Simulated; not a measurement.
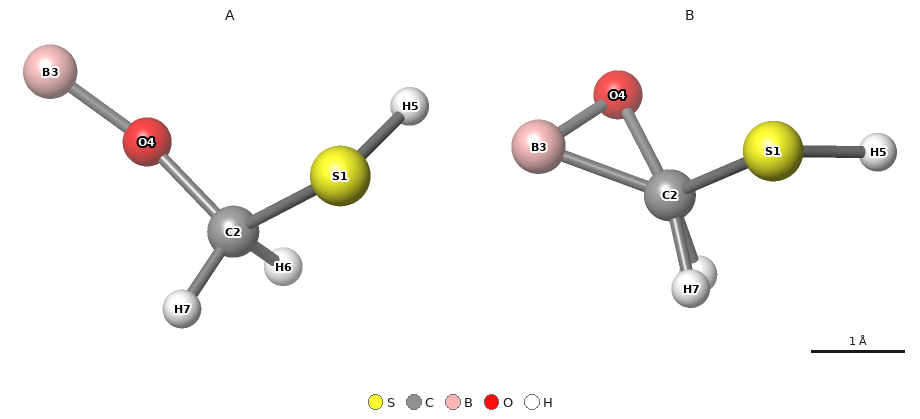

Two geometries of CH3BOS, drawn at one scale. One is the start of a relaxation, the other its converged end. A ball-and-stick model, seen from a free direction.

Method: RKS PBE-D4/def2-SVP. (force threshold 0.03 eV/Å; at most 250 steps)

> Which one is relaxed?

Structure A is the relaxed one. B3 moves most after the best rigid fit: 0.95 Å. Largest moves by element: B 0.95 Å, O 0.70 Å, H 0.63 Å, C 0.47 Å, S 0.40 Å. Some distances before and after: C2–B3 1.516 → 2.670 Å, H6–H7 0.836 → 1.803 Å, S1–B3 2.862 → 3.750 Å, C2–O4 1.512 → 1.420 Å. Bonds break, among them: C2–B3 (1.52 → 2.67 Å). Among the angles between lasting bonds that change: C2–O4–B3 64.2° → 159.0°, H6–C2–H7 45.9° → 109.0°, O4–C2–H7 153.1° → 108.8°. After 11 geometry steps the energy has fallen by 117.9 kcal/mol. Largest force component: 5.3 eV/Å at the start, 0.029 eV/Å at the end. The run took 11 s on 2 threads of Intel Xeon 6975P-C (shared host).
